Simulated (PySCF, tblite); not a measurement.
# C₄H₉NO: Lewis adducts, part 2 of 3

tblite 0.8.0 and PySCF 2.14.0. Atoms count from 0. Earlier steps stand in the parts before.

### 7 Optimising the geometry with GFN2-xTB

This step treats C4H10NO−, `C[C@H]([O-])N(C)C`.

The job: settings as JSON, then the geometry in Å.

```
{"job": {"kind": "relax", "xc": "GFN2-xTB", "basis": "xTB"}, "charge": -1, "multiplicity": 1}
C      1.961600    -0.542900     0.024600
C      0.912500     0.559900    -0.244200
O      1.293800     1.659900    -0.562400
N     -0.400600     0.248000    -0.070300
C     -0.898000    -1.060000     0.364900
C     -1.411200     1.246300    -0.276700
H      1.889600    -0.923500     1.045200
H      2.947100    -0.086200    -0.122500
H      1.829500    -1.388000    -0.666300
H     -1.632900    -1.440500    -0.377300
H     -0.094200    -1.793600     0.429900
H     -1.414600    -1.003400     1.331100
H     -0.911500     2.186200    -0.525400
H     -1.989600     1.406600     0.637500
H     -2.094200     0.969600    -1.079500
H      1.063900     0.322600    -1.268300
```

Log:

```text
step      E/eV     max force
  0    -562.15890   14.574
  1    -564.36414    5.159
  2    -565.02830    3.314
  3    -565.73091    2.795
  4    -565.82443    0.911
  5    -565.89988    0.962
  6    -565.97278    0.753
  7    -566.00247    0.519
  8    -566.03704    0.576
  9    -566.06247    0.681
 10    -566.09097    0.440
 11    -566.10804    0.306
 12    -566.12117    0.307
 13    -566.13155    0.302
 14    -566.14247    0.246
 15    -566.15184    0.227
 16    -566.16002    0.231
 17    -566.16888    0.238
 18    -566.18002    0.300
 19    -566.19179    0.252
 20    -566.20167    0.248
 21    -566.20987    0.217
 22    -566.21661    0.208
 23    -566.22274    0.191
 24    -566.22897    0.189
 25    -566.23446    0.201
 26    -566.23958    0.182
 27    -566.24501    0.205
 28    -566.25022    0.214
 29    -566.25472    0.175
 30    -566.25900    0.188
 31    -566.26415    0.174
 32    -566.27095    0.207
 33    -566.27814    0.188
 34    -566.28303    0.134
 35    -566.28533    0.138
 36    -566.28777    0.123
 37    -566.29098    0.135
 38    -566.29410    0.125
 39    -566.29644    0.116
 40    -566.29954    0.142
 41    -566.30377    0.140
 42    -566.30852    0.125
 43    -566.31150    0.110
 44    -566.31268    0.089
 45    -566.31357    0.069
 46    -566.31445    0.054
 47    -566.31507    0.051
 48    -566.31548    0.055
 49    -566.31580    0.051
 50    -566.31616    0.041
 51    -566.31651    0.044
 52    -566.31681    0.036
 53    -566.31707    0.043
 54    -566.31736    0.048
 55    -566.31782    0.061
 56    -566.31866    0.073
 57    -566.32002    0.082
 58    -566.32160    0.074
 59    -566.32294    0.077
 60    -566.32381    0.070
 61    -566.32455    0.066
 62    -566.32539    0.057
 63    -566.32595    0.040
 64    -566.32618    0.037
 65    -566.32631    0.022
 66    -566.32638    0.016
 67    -566.32645    0.014
 68    -566.32650    0.013
 69    -566.32654    0.014
 70    -566.32657    0.016
 71    -566.32662    0.016
 72    -566.32669    0.021
 73    -566.32679    0.028
 74    -566.32693    0.035
 75    -566.32710    0.028
 76    -566.32726    0.029
 77    -566.32741    0.026
 78    -566.32753    0.027
 79    -566.32764    0.029
 80    -566.32774    0.023
 81    -566.32783    0.026
 82    -566.32791    0.025
 83    -566.32800    0.026
 84    -566.32812    0.031
 85    -566.32831    0.044
 86    -566.32861    0.055
 87    -566.32898    0.070
 88    -566.32932    0.041
 89    -566.32956    0.034
 90    -566.32971    0.031
 91    -566.32982    0.029
 92    -566.33006    0.029
 93    -566.33021    0.034
 94    -566.33031    0.029
 95    -566.33040    0.028
 96    -566.33055    0.032
 97    -566.33067    0.076
 98    -566.33096    0.042
 99    -566.33121    0.036
100    -566.33152    0.058
101    -566.33177    0.045
102    -566.33209    0.039
103    -566.33158    0.177
104    -566.33247    0.058
105    -566.33266    0.026
106    -566.33278    0.016
107    -566.33284    0.034
108    -566.33291    0.026
109    -566.33310    0.019
110    -566.33318    0.026
111    -566.33324    0.026
112    -566.33330    0.022
113    -566.33340    0.023
114    -566.33348    0.021
115    -566.33364    0.032
116    -566.33389    0.039
117    -566.33426    0.058
118    -566.33469    0.074
119    -566.33519    0.058
120    -566.33560    0.053
121    -566.33587    0.043
122    -566.33597    0.024
123    -566.33602    0.020
124    -566.33606    0.020
125    -566.33614    0.013
126    -566.33620    0.013
127    -566.33625    0.017
128    -566.33629    0.020
129    -566.33634    0.021
130    -566.33639    0.017
131    -566.33642    0.013
132    -566.33644    0.013
133    -566.33646    0.011
134    -566.33648    0.009
```

Relaxation path: (not every step is listed)

```
step  energy from step 0 (eV)  largest force (eV/Å)
   0                   0.0000               14.5743
   1                  -2.2052                5.1594
   2                  -2.8694                3.3140
   3                  -3.5720                2.7946
   4                  -3.6655                0.9109
   5                  -3.7410                0.9617
   6                  -3.8139                0.7525
   7                  -3.8436                0.5193
   8                  -3.8781                0.5759
  20                  -4.0428                0.2480
  32                  -4.1120                0.2070
  44                  -4.1538                0.0889
  56                  -4.1598                0.0725
  68                  -4.1676                0.0127
  80                  -4.1688                0.0232
  92                  -4.1712                0.0295
 104                  -4.1736                0.0576
 116                  -4.1750                0.0386
 128                  -4.1774                0.0200
 129                  -4.1774                0.0213
 130                  -4.1775                0.0175
 131                  -4.1775                0.0126
 132                  -4.1775                0.0127
 133                  -4.1776                0.0108
 134                  -4.1776                0.0085
```

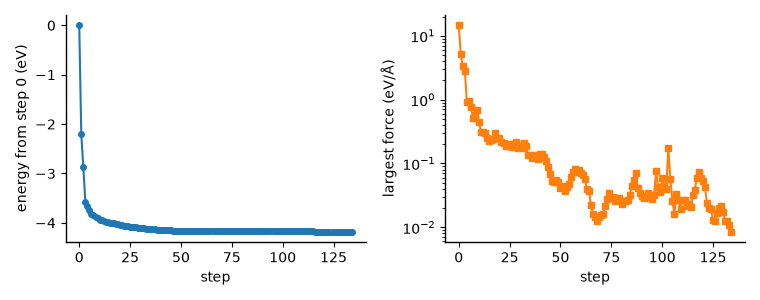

Energy and largest force along the relaxation.

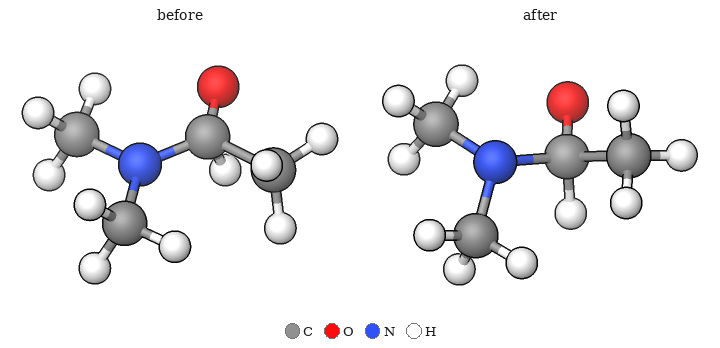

Before and after, at one scale.

Distances of close pairs at the start and the end, largest changes first:

```
  bond  before (Å)  after (Å)  change (Å)
 C1–N3       1.361      1.561      +0.200
C1–H15       1.062      1.159      +0.097
 C1–O2       1.207      1.282      +0.075
 N3–C4       1.465      1.432      -0.033
 C0–C1       1.546      1.567      +0.022
C5–H14       1.090      1.107      +0.017
 C0–H8       1.100      1.090      -0.009
 C0–H7       1.096      1.090      -0.006
```

The next job starts from the end point, and lists it.

### 8 Harmonic vibrations with GFN2-xTB

The job: settings as JSON, then the geometry in Å.

```
{"job": {"kind": "ir", "xc": "GFN2-xTB", "basis": "xTB"}, "charge": -1, "multiplicity": 1}
C      2.041733    -0.336694     0.190907
C      0.907665     0.352664    -0.642669
O      1.134579     1.574953    -0.957128
N     -0.363834     0.148222     0.239676
C     -1.013752    -1.109265     0.022489
C     -1.272732     1.251672     0.097097
H      2.175059     0.219728     1.115227
H      2.967591    -0.296539    -0.382292
H      1.812305    -1.376403     0.425159
H     -1.473324    -1.200482    -0.986386
H     -0.300460    -1.926525     0.138308
H     -1.814108    -1.246386     0.762731
H     -0.641349     2.111868    -0.147545
H     -1.821160     1.428628     1.031630
H     -2.009647     1.110789    -0.717157
H      0.722463    -0.345217    -1.549735
```

Log:

```text
mode    cm-1     km/mol
  1      60.6      4.79
  2     160.2      1.08
  3     194.1      0.72
  4     218.7      4.83
  5     284.8     14.52
  6     320.6      1.78
  7     369.6      9.33
  8     420.5      3.45
  9     469.9      6.55
 10     544.7     20.97
 11     681.5    128.59
 12     856.1     80.50
 13     961.1    115.51
 14     997.6     24.11
 15    1030.4     73.16
 16    1042.4      3.14
 17    1089.1      5.90
 18    1140.1     23.14
 19    1208.0     60.57
 20    1223.5     30.45
 21    1283.0    140.98
 22    1316.9    192.57
 23    1341.0      1.35
 24    1368.4      5.62
 25    1402.0    254.68
 26    1412.0     39.33
 27    1471.0     11.81
 28    1493.8      1.06
 29    1496.4     16.30
 30    1502.5      4.65
 31    1505.0      4.26
 32    1510.9      7.19
 33    2117.6    542.50
 34    2685.4    169.34
 35    2750.0    238.97
 36    2866.1     38.29
 37    2876.2    292.16
 38    2924.2     21.13
 39    2962.4     67.98
 40    2980.8    133.51
 41    2993.4     98.20
 42    3023.8     67.80
ZPE 350.245  H(298)-E 373.124  G(298)-E 268.860 kJ/mol  S 349.70 J/(mol K)
```

Which atoms move in the most intense modes:

```
cm⁻¹  km/mol                        atoms
1283   141.0   H15 51 %, C1 13 %, N3 12 %
1317   192.6   C1 33 %, H15 25 %, O2 20 %
1402   254.7  H15 30 %, C1 15 %, H11 11 %
2118   542.5                     H15 95 %
2685   169.3                      H9 90 %
2750   239.0                     H14 88 %
2876   292.2           H13 50 %, H11 40 %
2981   133.5            H10 82 %, H8 10 %
```

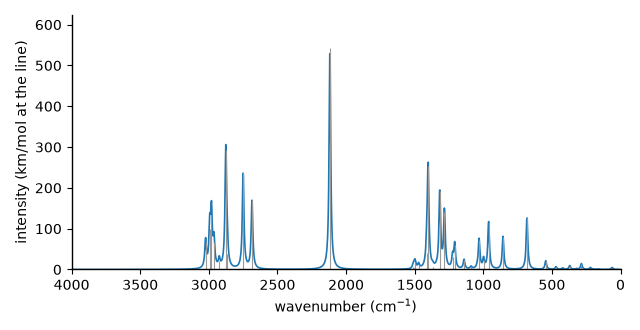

The infrared spectrum from these modes, unscaled. Lines are broadened to a width of 14 cm⁻¹ (Lorentzian).

### 9 Relaxing the molecule at PBE0-D3(BJ)/ma-def2-SVP

This step treats C₄H₁₀NO−, `C[C@H]([O-])N(C)C`.

Settings changed since step 8:

```diff
@@ -1,2 +1,2 @@
-{"job": {"kind": "ir", "xc": "GFN2-xTB", "basis": "xTB"}, "charge": -1, "multiplicity": 1}
+{"job": {"xc": "PBE0", "basis": "ma-def2-SVP", "d3": "d3bj", "grid": 1, "kind": "geom"}, "charge": -1, "multiplicity": 1}
 C      2.041733    -0.336694     0.190907
```

Log:

```text
step   0  E = -287.87752056  max force = 0.021603
step   1  E = -287.88016475  max force = 0.003276
step   2  E = -287.88043328  max force = 0.001283
step   3  E = -287.88051072  max force = 0.000575
step   4  E = -287.88052041  max force = 0.000172
optimisation converged
```

It took 45 s on 1 thread of Arm Neoverse V2, shared host; peak memory 0.63 GiB.

The steps of the relaxation:

```
step  energy from step 0 (eV)  largest force component (eV/Å)
   0                   0.0000                          1.1109
   1                  -0.0720                          0.1685
   2                  -0.0793                          0.0660
   3                  -0.0814                          0.0296
   4                  -0.0816                          0.0088
```

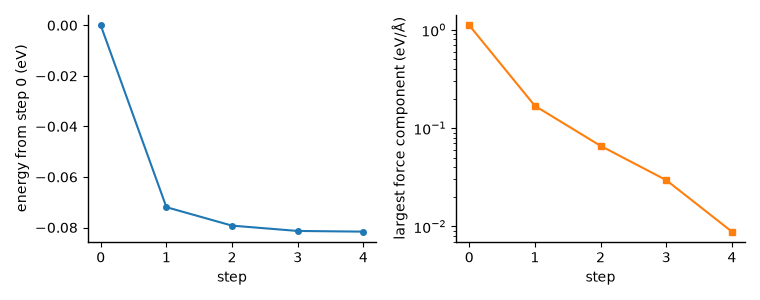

Energy and force, step by step.

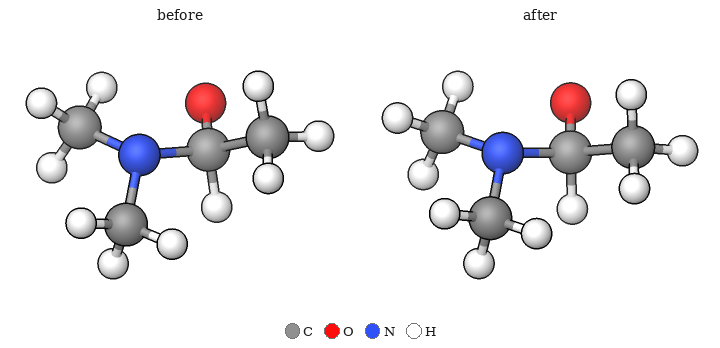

The geometry before (left) and after (right).

Distances of close pairs at the start and the end, largest changes first:

```
  bond  before (Å)  after (Å)  change (Å)
 C1–N3       1.561      1.536      -0.025
 C1–O2       1.282      1.304      +0.022
 C0–C1       1.567      1.550      -0.018
 C0–H8       1.090      1.106      +0.016
 C0–H6       1.087      1.103      +0.015
C5–H14       1.107      1.122      +0.014
 C0–H7       1.090      1.102      +0.012
 C4–H9       1.112      1.123      +0.010
```

The next job starts from the end point, and lists it.

```
                         at the end point                value
  point group (found at 0.08 Å tolerance)                   C1
rotational constants (GHz, main isotopes)  4.842, 3.187, 2.123
```

### 10 Harmonic vibrations (C₄H₁₀NO−): PBE0-D3(BJ)/ma-def2-SVP

The job: settings as JSON, then the geometry in Å.

```
{"job": {"xc": "PBE0", "basis": "ma-def2-SVP", "d3": "d3bj", "grid": 2, "kind": "hessian"}, "charge": -1, "multiplicity": 1}
C      2.036864    -0.400240     0.033357
C      0.876993     0.371227    -0.645483
O      1.176141     1.609794    -0.923002
N     -0.344435     0.229100     0.274844
C     -0.949620    -1.064988     0.248100
C     -1.305572     1.262882     0.028866
H      2.307518     0.133350     0.959432
H      2.902293    -0.379309    -0.648039
H      1.813872    -1.456163     0.275773
H     -1.418767    -1.311142    -0.741701
H     -0.210453    -1.853868     0.456384
H     -1.745878    -1.145825     1.012432
H     -0.756454     2.208654    -0.090117
H     -2.029379     1.333735     0.863573
H     -1.894336     1.097516    -0.911362
H      0.582388    -0.258332    -1.569683
```

Log:

```text
coarse grid: 12696 points
cycle   1  E = -287.6297265014  dE =  4.971e-01  |g| = 9.221e-01  |ddm| = 4.233e+00
cycle   2  E = -282.7396416329  dE =  4.890e+00  |g| = 3.059e+00  |ddm| = 3.471e+02
cycle   3  E = -287.7518672774  dE = -5.012e+00  |g| = 5.537e-01  |ddm| = 3.469e+02
cycle   4  E = -287.8152263314  dE = -6.336e-02  |g| = 2.833e-01  |ddm| = 1.309e+00
cycle   5  E = -287.8343743845  dE = -1.915e-02  |g| = 1.055e-01  |ddm| = 1.398e+00
cycle   6  E = -287.8362595539  dE = -1.885e-03  |g| = 4.767e-02  |ddm| = 3.946e-01
cycle   7  E = -287.8367308984  dE = -4.713e-04  |g| = 7.582e-03  |ddm| = 1.324e-01
cycle   8  E = -287.8367435409  dE = -1.264e-05  |g| = 3.555e-03  |ddm| = 2.078e-02
cycle   9  E = -287.8367460816  dE = -2.541e-06  |g| = 6.409e-04  |ddm| = 8.707e-03
final grid: 120752 points
cycle  10  E = -287.8805279184  dE = -2.633e-05  |g| = 9.951e-03  |ddm| = 1.444e-01
cycle  11  E = -287.8804882961  dE =  3.962e-05  |g| = 1.711e-02  |ddm| = 7.194e-02
cycle  12  E = -287.8805487646  dE = -6.047e-05  |g| = 1.999e-03  |ddm| = 6.452e-02
cycle  13  E = -287.8805496703  dE = -9.056e-07  |g| = 1.643e-04  |ddm| = 8.262e-03
cycle  14  E = -287.8805496758  dE = -5.521e-09  |g| = 9.918e-05  |ddm| = 1.338e-03
cycle  15  E = -287.8805496779  dE = -2.100e-09  |g| = 2.879e-05  |ddm| = 4.227e-04
cycle  16  E = -287.8805496781  dE = -1.957e-10  |g| = 7.115e-06  |ddm| = 2.411e-04
cycle  17  E = -287.8805496781  dE = -1.228e-11  |g| = 2.084e-06  |ddm| = 2.798e-05
converged SCF energy = -287.8805496781

mode    cm-1
  1      71.4
  2     208.5
  3     224.3
  4     239.6
  5     301.6
  6     338.4
  7     383.6
  8     426.7
  9     488.6
 10     560.4
 11     726.7
 12     879.6
 13     982.7
 14    1022.5
 15    1058.9
 16    1083.7
 17    1107.2
 18    1162.6
 19    1248.7
 20    1277.0
 21    1295.4
 22    1316.9
 23    1327.2
 24    1355.0
 25    1404.7
 26    1418.6
 27    1434.9
 28    1439.8
 29    1448.0
 30    1457.2
 31    1464.1
 32    1476.3
 33    2458.3
 34    2840.0
 35    2860.4
 36    3008.7
 37    3015.1
 38    3023.9
 39    3102.8
 40    3119.0
 41    3137.3
 42    3143.2
ZPE 360.910  H(298)-E 382.987  G(298)-E 280.540 kJ/mol  S 343.61 J/(mol K)
```

Wall time 11 min (1 thread of Arm Neoverse V2, shared host); peak memory 2.2 GiB.

Zero-point energy 360.91 kJ/mol (xTB gave 350.25).

### 11 Single point (C₄H₁₀NO−): wB97X-D3(BJ)/ma-def2-TZVP

Geometry: PBE0-D3(BJ)/ma-def2-SVP.

Settings changed since step 10:

```diff
@@ -1,2 +1,2 @@
-{"job": {"xc": "PBE0", "basis": "ma-def2-SVP", "d3": "d3bj", "grid": 2, "kind": "hessian"}, "charge": -1, "multiplicity": 1}
+{"job": {"kind": "sp", "xc": "wB97X", "basis": "ma-def2-TZVP", "d3": "d3bj", "grid": 2}, "charge": -1, "multiplicity": 1}
 C      2.036864    -0.400240     0.033357
```

Log:

```text
coarse grid: 12696 points
cycle   1  E = -288.4519769271  dE =  7.229e-01  |g| = 9.692e-01  |ddm| = 2.663e+00
cycle   2  E = -286.9857855793  dE =  1.466e+00  |g| = 2.340e+00  |ddm| = 3.533e+02
cycle   3  E = -288.6227386958  dE = -1.637e+00  |g| = 3.361e-01  |ddm| = 3.526e+02
cycle   4  E = -288.6498804827  dE = -2.714e-02  |g| = 1.361e-01  |ddm| = 6.123e-01
cycle   5  E = -288.6540862105  dE = -4.206e-03  |g| = 2.555e-02  |ddm| = 5.560e-01
cycle   6  E = -288.6542560130  dE = -1.698e-04  |g| = 1.394e-02  |ddm| = 3.024e-01
cycle   7  E = -288.6543017928  dE = -4.578e-05  |g| = 4.041e-03  |ddm| = 1.261e-01
cycle   8  E = -288.6543081783  dE = -6.386e-06  |g| = 1.405e-03  |ddm| = 7.801e-02
final grid: 120752 points
cycle   9  E = -288.6405855735  dE = -5.261e-05  |g| = 6.386e-03  |ddm| = 6.250e-02
cycle  10  E = -288.6405829560  dE =  2.618e-06  |g| = 7.650e-03  |ddm| = 1.888e-02
cycle  11  E = -288.6405926616  dE = -9.706e-06  |g| = 5.897e-04  |ddm| = 1.212e-02
cycle  12  E = -288.6405927379  dE = -7.634e-08  |g| = 2.659e-04  |ddm| = 2.857e-03
cycle  13  E = -288.6405927581  dE = -2.017e-08  |g| = 5.444e-05  |ddm| = 1.560e-03
cycle  14  E = -288.6405927599  dE = -1.810e-09  |g| = 3.333e-05  |ddm| = 8.008e-04
converged SCF energy = -288.6405927599
```

Wall time 22 s (1 thread of Arm Neoverse V2, shared host); peak memory 1.1 GiB.

### 12 Lewis adducts: wB97X-D3(BJ)/ma-def2-TZVP

This step combines the energies above: geometries from PBE0-D3(BJ)/ma-def2-SVP, zero-point and thermal terms from PBE0-D3(BJ)/ma-def2-SVP.

The job: settings as JSON, then the geometry in Å.

```
{"job": {"kind": "la", "atoms": [1], "partners": ["H-", "F-"], "geom": {"xc": "PBE0", "basis": "ma-def2-SVP", "d3": "d3bj", "grid": 1}, "hess": 1, "level": {"xc": "wB97X", "basis": "ma-def2-TZVP", "d3": "d3bj"}}, "charge": 0, "multiplicity": 1}
C      1.945356    -0.536775     0.029885
C      0.923250     0.551279    -0.221214
O      1.276325     1.667476    -0.565587
N     -0.398081     0.233407    -0.049664
C     -0.894810    -1.056110     0.353587
C     -1.400219     1.248049    -0.267913
H      1.889155    -0.929370     1.056238
H      2.935610    -0.095176    -0.127566
H      1.820502    -1.381181    -0.665101
H     -1.623592    -1.437867    -0.382555
H     -0.087247    -1.789662     0.436744
H     -1.406183    -0.996733     1.331198
H     -0.900296     2.183845    -0.542006
H     -1.997063     1.408523     0.646343
H     -2.086772     0.952709    -1.079994
```

Output (the driver's rows laid out field by field):

```text
Lewis adducts, wB97X-D3(BJ)/ma-def2-TZVP // PBE0-D3(BJ)/ma-def2-SVP

row 1
  formula                 C4H10NO
  charge                  -1
  multiplicity            1
  smiles                  C[C@H]([O-])N(C)C
  kept                    yes
  pieces                  1
  point_group             C1
  partner                 H-
  start_atom              1
  bound_to                1 C 1.156
  nearest                 1 C 1.156
  parent_bonds_kept       yes
  electronic              108.58
  enthalpy                97.02
  free_energy             61.96
  partner_charge          -0.032
```

Wall time 23 min (1 thread of Arm Neoverse V2, shared host).

Some single points behind these values are not shown above.

Energy given off on binding (kJ/mol, gas phase, 298 K for the thermal columns):

```
partner  nearest atom  electronic  enthalpy  free energy
     H-    C1, 1.16 Å       108.6      97.0         62.0
```

### 13 Single point (C₄H₉NO): B97-2/ma-def2-SVP

Geometry: PBE0-D3(BJ)/ma-def2-SVP.

Settings changed since step 12:

```diff
@@ -1,2 +1,2 @@
-{"job": {"kind": "la", "atoms": [1], "partners": ["H-", "F-"], "geom": {"xc": "PBE0", "basis": "ma-def2-SVP", "d3": "d3bj", "grid": 1}, "hess": 1, "level": {"xc": "wB97X", "basis": "ma-def2-TZVP", "d3": "d3bj"}}, "charge": 0, "multiplicity": 1}
+{"job": {"kind": "sp", "xc": "B97-2", "basis": "ma-def2-SVP", "grid": 2}, "charge": 0, "multiplicity": 1}
 C      1.945356    -0.536775     0.029885
```

Log:

```text
coarse grid: 12072 points
cycle   1  E = -287.3493535637  dE =  6.591e-01  |g| = 8.194e-01  |ddm| = 4.154e+00
cycle   2  E = -286.7223991450  dE =  6.270e-01  |g| = 1.903e+00  |ddm| = 9.484e+00
cycle   3  E = -287.4862905319  dE = -7.639e-01  |g| = 1.676e-01  |ddm| = 8.589e+00
cycle   4  E = -287.4916617961  dE = -5.371e-03  |g| = 8.858e-02  |ddm| = 2.835e-01
cycle   5  E = -287.4933876357  dE = -1.726e-03  |g| = 2.224e-02  |ddm| = 1.107e-01
cycle   6  E = -287.4934913046  dE = -1.037e-04  |g| = 5.270e-03  |ddm| = 2.398e-02
cycle   7  E = -287.4934972458  dE = -5.941e-06  |g| = 8.780e-04  |ddm| = 8.773e-03
final grid: 115384 points
cycle   8  E = -287.5308836252  dE = -3.073e-05  |g| = 5.139e-03  |ddm| = 5.628e-02
cycle   9  E = -287.5308689807  dE =  1.464e-05  |g| = 1.001e-02  |ddm| = 2.332e-02
cycle  10  E = -287.5308885626  dE = -1.958e-05  |g| = 1.067e-03  |ddm| = 1.752e-02
cycle  11  E = -287.5308888053  dE = -2.426e-07  |g| = 1.896e-04  |ddm| = 1.453e-03
cycle  12  E = -287.5308888117  dE = -6.474e-09  |g| = 8.300e-05  |ddm| = 3.532e-04
converged SCF energy = -287.5308888117
```

Wall time 5.5 s (1 thread of Arm Neoverse V2, shared host); peak memory 0.8 GiB.

### 14 Single point (C₄H₁₀NO−): B97-2/ma-def2-SVP

Geometry: PBE0-D3(BJ)/ma-def2-SVP.

The job: settings as JSON, then the geometry in Å.

```
{"job": {"kind": "sp", "xc": "B97-2", "basis": "ma-def2-SVP", "grid": 2}, "charge": -1, "multiplicity": 1}
C      2.036864    -0.400240     0.033357
C      0.876993     0.371227    -0.645483
O      1.176141     1.609794    -0.923002
N     -0.344435     0.229100     0.274844
C     -0.949620    -1.064988     0.248100
C     -1.305572     1.262882     0.028866
H      2.307518     0.133350     0.959432
H      2.902293    -0.379309    -0.648039
H      1.813872    -1.456163     0.275773
H     -1.418767    -1.311142    -0.741701
H     -0.210453    -1.853868     0.456384
H     -1.745878    -1.145825     1.012432
H     -0.756454     2.208654    -0.090117
H     -2.029379     1.333735     0.863573
H     -1.894336     1.097516    -0.911362
H      0.582388    -0.258332    -1.569683
```

Log:

```text
coarse grid: 12696 points
cycle   1  E = -287.8462615706  dE =  4.760e-01  |g| = 9.470e-01  |ddm| = 4.251e+00
cycle   2  E = -282.8030852199  dE =  5.043e+00  |g| = 3.105e+00  |ddm| = 3.612e+02
cycle   3  E = -287.9771936626  dE = -5.174e+00  |g| = 5.585e-01  |ddm| = 3.610e+02
cycle   4  E = -288.0429903034  dE = -6.580e-02  |g| = 2.861e-01  |ddm| = 1.409e+00
cycle   5  E = -288.0623042037  dE = -1.931e-02  |g| = 1.102e-01  |ddm| = 1.367e+00
cycle   6  E = -288.0643817078  dE = -2.078e-03  |g| = 4.896e-02  |ddm| = 4.101e-01
cycle   7  E = -288.0648839940  dE = -5.023e-04  |g| = 7.796e-03  |ddm| = 1.366e-01
cycle   8  E = -288.0648974398  dE = -1.345e-05  |g| = 3.607e-03  |ddm| = 2.239e-02
cycle   9  E = -288.0649001232  dE = -2.683e-06  |g| = 5.775e-04  |ddm| = 8.238e-03
final grid: 120752 points
cycle  10  E = -288.1024335695  dE = -3.538e-05  |g| = 5.913e-03  |ddm| = 1.444e-01
cycle  11  E = -288.1024165498  dE =  1.702e-05  |g| = 1.074e-02  |ddm| = 8.111e-02
cycle  12  E = -288.1024406072  dE = -2.406e-05  |g| = 7.802e-04  |ddm| = 6.248e-02
cycle  13  E = -288.1024407170  dE = -1.098e-07  |g| = 3.099e-04  |ddm| = 2.674e-03
cycle  14  E = -288.1024407383  dE = -2.123e-08  |g| = 5.767e-05  |ddm| = 1.133e-03
cycle  15  E = -288.1024407391  dE = -7.929e-10  |g| = 1.927e-05  |ddm| = 2.906e-04
converged SCF energy = -288.1024407391
```

Run time: 7.1 s. Hardware: 1 thread of Arm Neoverse V2, shared host; peak memory 0.84 GiB.

(Part 2 of 3 ends here.)
